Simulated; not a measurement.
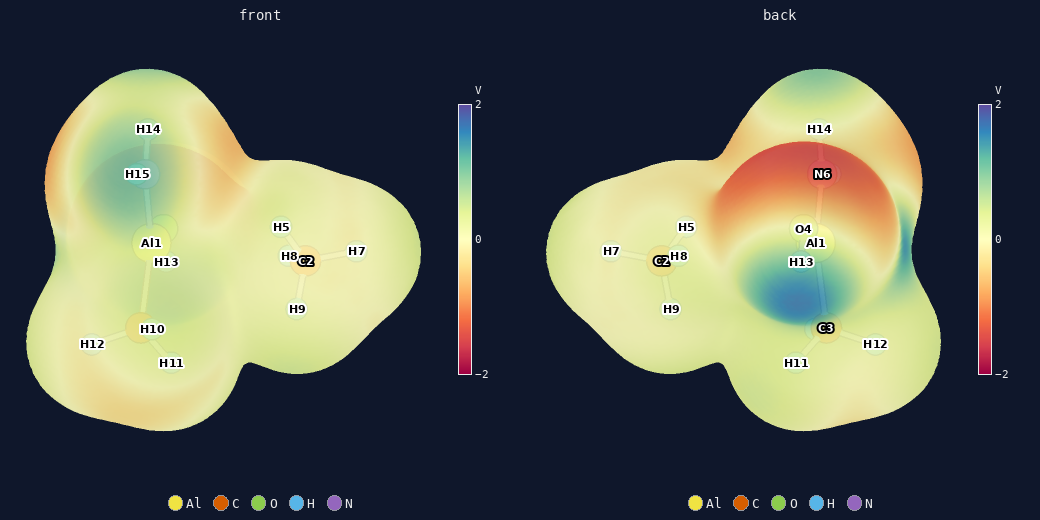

Figure 1: CH6AlNO···CH4. The electrostatic potential painted on the density surface at 0.001 e/bohr³, seen from the front and from behind; the colour scale runs from red (negative) to blue (positive).

The product side of a reaction path; geometry: PBE0-D4/def2-TZVP.

Method: RKS PBE0-D4/def2-TZVPP.

Input

```
crystal:
  periodic: [false, false, false]
  atoms:
    - {symbol: Al, position_ang: [-1.064389, 0.179196, -0.305540]}
    - {symbol: C, position_ang: [1.833906, 0.185783, 1.252031]}
    - {symbol: C, position_ang: [-0.103742, -0.315110, -1.925150]}
    - {symbol: O, position_ang: [-1.321794, 1.793400, 0.176142]}
    - {symbol: H, position_ang: [1.126895, -0.607833, 1.499882]}
    - {symbol: N, position_ang: [-1.814486, -1.032845, 0.737818]}
    - {symbol: H, position_ang: [2.586905, 0.246884, 2.037490]}
    - {symbol: H, position_ang: [1.309212, 1.140602, 1.190249]}
    - {symbol: H, position_ang: [2.319218, -0.034380, 0.301333]}
    - {symbol: H, position_ang: [0.287638, -1.334495, -1.865854]}
    - {symbol: H, position_ang: [0.739370, 0.353489, -2.119665]}
    - {symbol: H, position_ang: [-0.757309, -0.270675, -2.802136]}
    - {symbol: H, position_ang: [-1.001939, 2.544171, -0.318788]}
    - {symbol: H, position_ang: [-2.358404, -0.821774, 1.558193]}
    - {symbol: H, position_ang: [-1.781081, -2.026413, 0.583995]}
basis:
  gaussian: {orbitals: def2-TZVPP}
hamiltonian: {xc: pbe0, dispersion: d4}
output: {orbitals: {seedname: orbitals}}
```

Run with:

```sh
dft run in.yaml --threads 8 --pin off --events-out ev --progress --plain --max-ram 19148MiB
```

**Where is the surface potential most negative and most positive?**

The most negative region (about −1.4 V, or −32 kcal/mol for a unit charge) lies over O4, the most positive (about +1.6 V, or +37 kcal/mol for a unit charge) over H13. O4 is a likely acceptor of a hydrogen bond.

Run time: a run of the PBE0-D4/def2-TZVPP calculation behind this (15 atoms in its input) took 1.9 s of wall time on 8 threads of Arm Neoverse V2. The host was shared with other jobs. The program was a development build.
